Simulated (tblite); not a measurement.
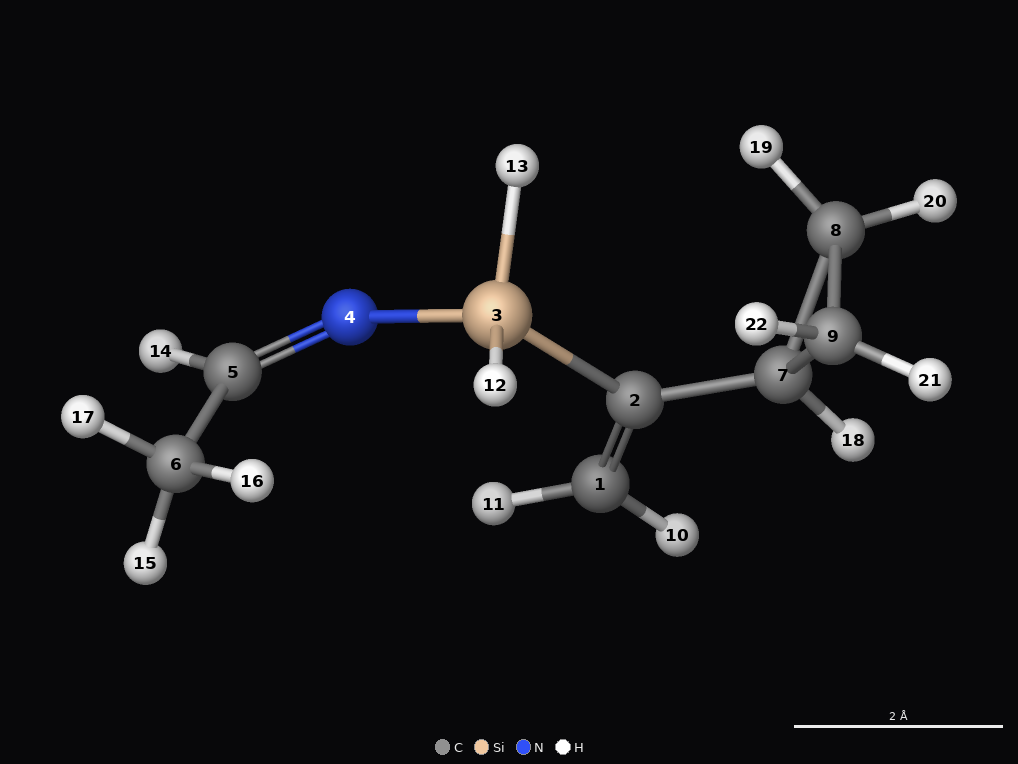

Computed geometry: GFN2-xTB optimisation. A GFN2-xTB frequency run at this geometry shows a minimum.

Give the bond lengths. Leave out bonds to hydrogen.

```json
{"bond": "C1–C2", "length (Å)": "1.330", "order": "double"}
{"bond": "C2–Si3", "length (Å)": "1.890", "order": "single"}
{"bond": "C2–C7", "length (Å)": "1.475", "order": "single"}
{"bond": "Si3–N4", "length (Å)": "1.715", "order": "single"}
{"bond": "N4–C5", "length (Å)": "1.248", "order": "double"}
{"bond": "C5–C6", "length (Å)": "1.493", "order": "single"}
{"bond": "C7–C8", "length (Å)": "1.506", "order": "single"}
{"bond": "C7–C9", "length (Å)": "1.504", "order": "single"}
{"bond": "C8–C9", "length (Å)": "1.492", "order": "single"}
```

The GFN2-xTB harmonic vibrations run behind this (22 atoms in its input) needed 0.82 s of wall time on one thread of Arm Neoverse V2, with a peak memory of 0.18 GiB. The host was shared with other jobs.
